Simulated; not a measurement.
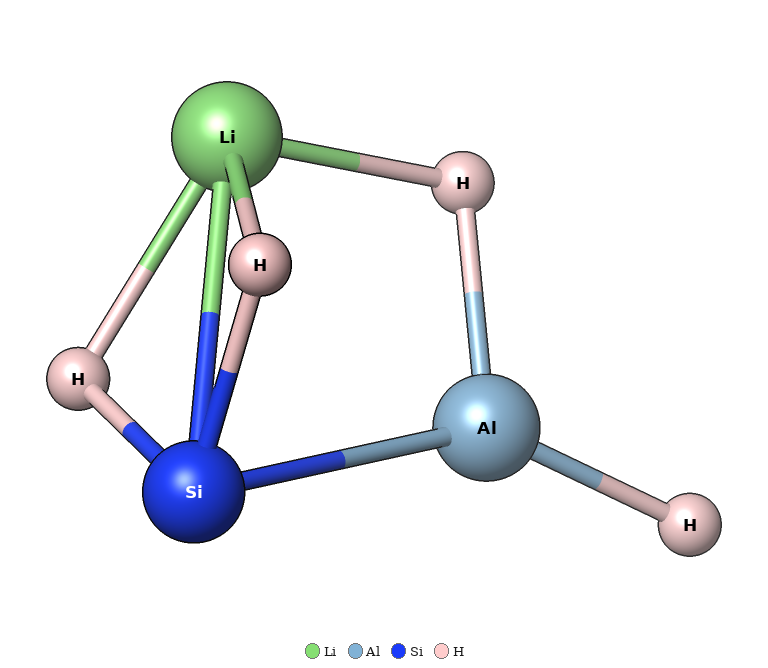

The geometry was computed by an optimisation with PBE-D4/def2-SVP. No frequency run is at hand to confirm it as a minimum. Method: RKS PBE-D4/def2-SVP.

> Estimate the dispersion correction.

−12.2 kJ/mol.

> Give the dipole moment at this level.

4.32 D.

Run time: the run behind this (7 atoms in its input) took 44 s (wall time) on 2 threads of Arm Neoverse V1. The host was shared, and the program was a development build.
